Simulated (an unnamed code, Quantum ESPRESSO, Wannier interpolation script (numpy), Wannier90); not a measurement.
# free-standing square Cr monolayer, spacing 3.072 A: anomalous Hall and Nernst conductivities from Wannier functions, part 2 of 3

Wanted: a Wannier model of free-standing square Cr monolayer, spacing 3.072 A with spin–orbit coupling, checked against the run, and its Hall response.

Quantum ESPRESSO and Wannier90; PBE, plane waves, spinors with spin–orbit coupling; Wannier interpolation.

So far. Step 2 (Self-consistent run): The run ends ferromagnetic, in the typed pattern.

## Step 7: Check of the interpolation

Level of this step: PBE plane-wave DFT on spinors with spin-orbit coupling, PseudoDojo norm-conserving fully relativistic potentials; Wannier interpolation (Wannier90).

Before any sum the model is held against the path.

Contents of w.win:

```
(the same file with)
geninterp = true
```

Run with:

```console
OMP_NUM_THREADS=1 postw90.x w > geninterp.out
```

The log of the run:

```text
[excerpt: banners, tables of k-points and intermediate centres left out]
                                    SYSTEM
                                    ------
                              Lattice Vectors (Ang)
                    a_1     3.072000   0.000000   0.000000
                    a_2     0.000000   3.072000   0.000000
                    a_3     0.000000   0.000000  14.000000
                   Unit Cell Volume:     132.12058  (Ang^3)
                        Reciprocal-Space Vectors (Ang^-1)
                    b_1     2.045308   0.000000   0.000000
                    b_2     0.000000   2.045308   0.000000
                    b_3     0.000000   0.000000   0.448799
 *----------------------------------------------------------------------------*
 |   Site       Fractional Coordinate          Cartesian Coordinate (Ang)     |
 +----------------------------------------------------------------------------+
 | cr   1   0.00000   0.00000   0.50000   |    0.00000   0.00000   7.00000    |
 *----------------------------------------------------------------------------*
 *-------------------------------- POSTW90 -----------------------------------*
 |  Number of Wannier Functions               :                18             |
 |  Number of electrons per state             :                 1             |
 |  Scissor shift applied to conduction bands :             0.000             |
 |  Number of valence bands                   :       not defined             |
 |  Fermi energy (eV)                         :             0.000             |
 |  Output verbosity (1=low, 5=high)          :                 1             |
 |  Timing Level (1=low, 5=high)              :                 1             |
 |  Optimisation (0=memory, 3=speed)          :                 3             |
[... cut ...]
 *----------------------------------------------------------------------------*
 *----------------------------------------------------------------------------*
 *------------------------Generic Band Interpolation--------------------------*
 |  Compute Properties at given k-points      :                 T             |
 |  Calculate band gradients                  :                 F             |
 |  Write data into a single file             :                 T             |
 *----------------------------------------------------------------------------*
 *---------------------------------- K-MESH ----------------------------------*
 +----------------------------------------------------------------------------+
 |                    Distance to Nearest-Neighbour Shells                    |
 |                    ------------------------------------                    |
 |          Shell             Distance (Ang^-1)          Multiplicity         |
 |          -----             -----------------          ------------         |
 +----------------------------------------------------------------------------+
 | The b-vectors are chosen automatically                                     |
 | The following shells are used:                       1,  2                 |
 +----------------------------------------------------------------------------+
 |                        Shell   # Nearest-Neighbours                        |
 |                        -----   --------------------                        |
 |                          1               4                                 |
 |                          2               2                                 |
 +----------------------------------------------------------------------------+
 | Completeness relation is fully satisfied [Eq. (B1), PRB 56, 12847 (1997)]  |
 +----------------------------------------------------------------------------+
 |                  b_k Vectors (Ang^-1) and Weights (Ang^2)                  |
 |                  ----------------------------------------                  |
 |            No.         b_k(x)      b_k(y)      b_k(z)        w_b           |
 |            ---        --------------------------------     --------        |
 +----------------------------------------------------------------------------+
 |                           b_k Directions (Ang^-1)                          |
 |                           -----------------------                          |
 |            No.           x           y           z                         |
 |            ---        --------------------------------                     |
 +----------------------------------------------------------------------------+
 Reading restart information from file w.chk :
 written on   at 21:51:27 ... done
 *---------------------------------------------------------------------------*
 |                      Generic Band Interpolation routines                  |
 *---------------------------------------------------------------------------*
 |                                All done.                                  |
 *---------------------------------------------------------------------------*
 All done: postw90 exiting
```

Wannier model against the run's bands. Electronic bands along the path, in eV, zero at the Fermi level; # counts the bands kept:

```csv
point,#3,#4,#5,#6,#7,#8,#9,#10
Γ,-1.99,-1.24,-0.48,-0.45,-0.23,0.26,1.49,1.55
X,-0.81,-0.80,-0.38,-0.01,0.67,1.41,1.82,1.95
M,-1.25,-0.58,0.29,0.91,2.60,2.63,3.53,3.58
Γ,-1.99,-1.24,-0.48,-0.45,-0.23,0.26,1.49,1.55
```

The same for DFT:

```csv
point,#3,#4,#5,#6,#7,#8,#9,#10
Γ,-1.99,-1.24,-0.48,-0.45,-0.23,0.26,1.49,1.55
X,-0.81,-0.80,-0.38,0.00,0.68,1.38,1.88,1.92
M,-1.25,-0.57,0.29,0.90,2.59,2.62,3.31,3.38
Γ,-1.99,-1.24,-0.48,-0.45,-0.23,0.26,1.49,1.55
```

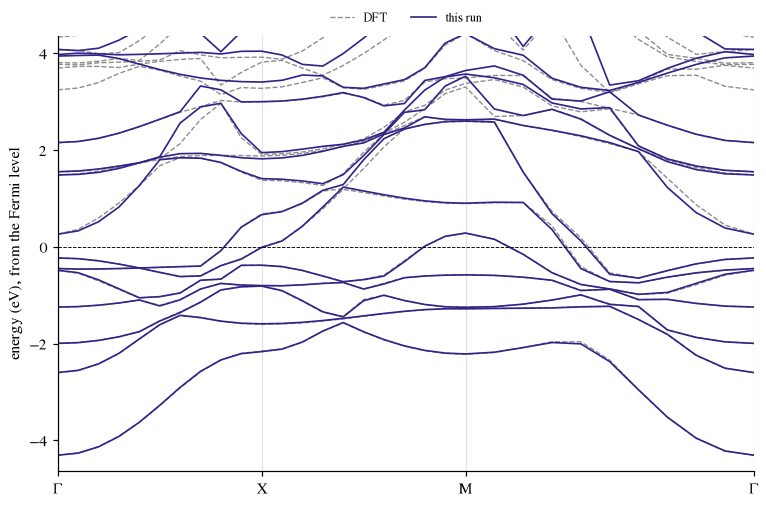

Electronic bands along the path; dashed: DFT.

Read from the output:

```
miss along the path near the Fermi energy, r.m.s.  : 0.0262 eV
miss along the path near the Fermi energy, largest : 0.19 eV
```

## Step 8: Hall conductivity by postw90

postw90 sums the same curvature point by point at zero temperature, here on a coarse mesh as a check of size and sign.

Contents of w.win:

```
(the same file with)
berry = true
berry_task = ahc
berry_kmesh = 50 50 1
fermi_energy_min = -2.5233
fermi_energy_max = -0.5233
fermi_energy_step = 0.1
```

Run with:

```console
OMP_NUM_THREADS=1 mpirun -n 2 postw90.x w > ahc.out
```

The log of the run:

```text
[excerpt: banners, tables of k-points and intermediate centres left out]
                                    SYSTEM
                                    ------
                              Lattice Vectors (Ang)
                    a_1     3.072000   0.000000   0.000000
                    a_2     0.000000   3.072000   0.000000
                    a_3     0.000000   0.000000  14.000000
                   Unit Cell Volume:     132.12058  (Ang^3)
                        Reciprocal-Space Vectors (Ang^-1)
                    b_1     2.045308   0.000000   0.000000
                    b_2     0.000000   2.045308   0.000000
                    b_3     0.000000   0.000000   0.448799
 *----------------------------------------------------------------------------*
 |   Site       Fractional Coordinate          Cartesian Coordinate (Ang)     |
 +----------------------------------------------------------------------------+
 | cr   1   0.00000   0.00000   0.50000   |    0.00000   0.00000   7.00000    |
 *----------------------------------------------------------------------------*
 *-------------------------------- POSTW90 -----------------------------------*
 |  Number of Wannier Functions               :                18             |
 |  Number of electrons per state             :                 1             |
 |  Scissor shift applied to conduction bands :             0.000             |
 |  Number of valence bands                   :       not defined             |
 |  Fermi energy     :      21 steps from   -2.523 to   -0.523 eV             |
 |  Output verbosity (1=low, 5=high)          :                 1             |
 |  Timing Level (1=low, 5=high)              :                 1             |
 |  Optimisation (0=memory, 3=speed)          :                 3             |
[... cut ...]
 ==========     0.0000    -0.0000   -18.9490
 Fermi energy (ev):   -1.5233
  Points triggering refinement:    0( 0.00%)
 AHC (S/cm)       x          y          z
 ==========     0.0000    -0.0000   -15.2231
 Fermi energy (ev):   -1.4233
  Points triggering refinement:    0( 0.00%)
 AHC (S/cm)       x          y          z
 ==========     0.0000    -0.0000   -13.3193
 Fermi energy (ev):   -1.3233
  Points triggering refinement:    0( 0.00%)
 AHC (S/cm)       x          y          z
 ==========     0.0000    -0.0000   -12.4148
 Fermi energy (ev):   -1.2233
  Points triggering refinement:    0( 0.00%)
 AHC (S/cm)       x          y          z
 ==========     0.0000    -0.0000   -11.5946
 Fermi energy (ev):   -1.1233
  Points triggering refinement:    0( 0.00%)
 AHC (S/cm)       x          y          z
 ==========     0.0000     0.0000   -11.0796
 Fermi energy (ev):   -1.0233
  Points triggering refinement:    0( 0.00%)
 AHC (S/cm)       x          y          z
 ==========     0.0000     0.0000   -10.6940
 Fermi energy (ev):   -0.9233
  Points triggering refinement:    0( 0.00%)
 AHC (S/cm)       x          y          z
 ==========     0.0000     0.0000   -10.6648
 Fermi energy (ev):   -0.8233
  Points triggering refinement:    0( 0.00%)
 AHC (S/cm)       x          y          z
 ==========    -0.0000     0.0000   -10.0154
 Fermi energy (ev):   -0.7233
  Points triggering refinement:    0( 0.00%)
 AHC (S/cm)       x          y          z
 ==========    -0.0000     0.0000    -9.9615
 Fermi energy (ev):   -0.6233
  Points triggering refinement:    0( 0.00%)
 AHC (S/cm)       x          y          z
 ==========    -0.0000     0.0000    -9.7667
 Fermi energy (ev):   -0.5233
  Points triggering refinement:    0( 0.00%)
 AHC (S/cm)       x          y          z
 ==========    -0.0000     0.0000   -10.1539
 All done: postw90 exiting
```

T = 0 K, mesh [50, 50, 1]. The anomalous Hall conductivity, xy by shift of the Fermi energy, zero at the Fermi energy typed for the model:

```csv
shift of the Fermi energy (eV),"anomalous Hall conductivity, xy (e²/h)"
-1.000,0.017
-0.900,-0.012
-0.800,-0.226
-0.700,-0.932
-0.600,-0.468
-0.500,-0.854
-0.400,-0.132
-0.300,-0.097
-0.200,-0.086
-0.100,-0.068
0.000,-0.055
0.100,-0.048
0.200,-0.045
0.300,-0.042
0.400,-0.04
0.500,-0.039
0.600,-0.039
0.700,-0.036
0.800,-0.036
0.900,-0.035
1.000,-0.037
```

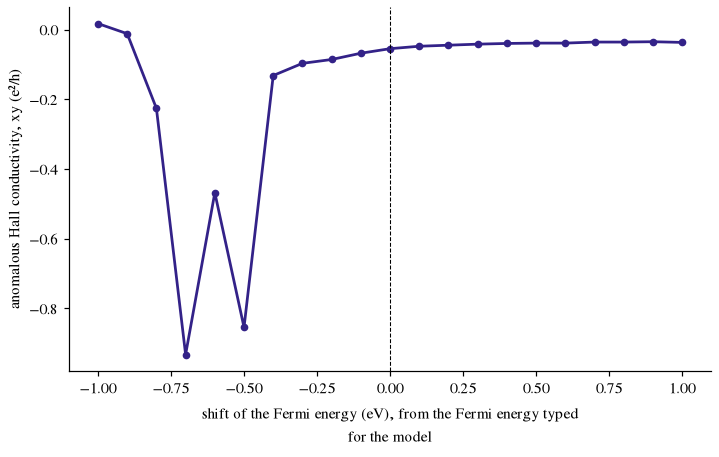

Anomalous Hall conductivity, xy, plotted against shift of the Fermi energy.

The scan is centred on the Fermi energy typed for the model. At zero temperature and on this coarse mesh it is a rough check: at zero shift it gives -0.055 against -0.083 from the script's dense sum, whose Fermi energy is moved by -188 meV.

[end of part 2 of 3]

[Logs and program files are shortened in this print: banners, set-up blocks, solver, clock and traceback lines can be left out without a mark of their own.]

[Logs are printed without paths, hosts, clocks, repeated set-up lines and the standing remarks that a program may print on its own settings, such as how far it seeks lower states.]

[Hosts, paths, dates, database ids (printed as entryN), source tags and the programs' standing remarks are cut or masked in the printed files.]

[Where a cell is said to come from a database of computed structures, the database is the Materials Project.]

[Lattice constants of own cells that a recipe calls measured were typed without a cited source.]

[This study's Quantum ESPRESSO runs used version 7.5.]
